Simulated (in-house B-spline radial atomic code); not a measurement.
System: Cm⁸⁴⁺ in [Ne] 3s2. All runs are linear response, scalar-relativistic (spin-free X2C), without spin-orbit coupling, computed with an in-house B-spline radial code. Wanted, and plotted below: the lowest ¹P (full response) and ³P (Tamm-Dancoff) excitations, 3s→3p, by B97-1, PBE, RPBE, TDHF, exchange-only LDA and wB97X.

The ¹P energy runs from 1249 eV (TDHF) to 1258 eV (PBE), the ³P energy from 1170 eV (TDHF) to 1180 eV (PBE). The gap between the two (full singlet less Tamm-Dancoff triplet) is smallest for wB97X (77.1 eV) and largest for TDHF (79.0 eV).

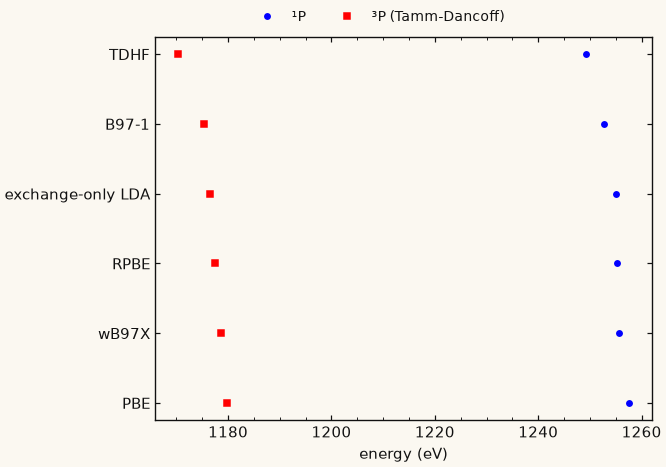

Cost: 6 timed runs behind this took 0.4 to 0.8 s of wall time each (median 0.5 s), on one thread of Arm Neoverse N1. The hosts were shared, so the times are rough.
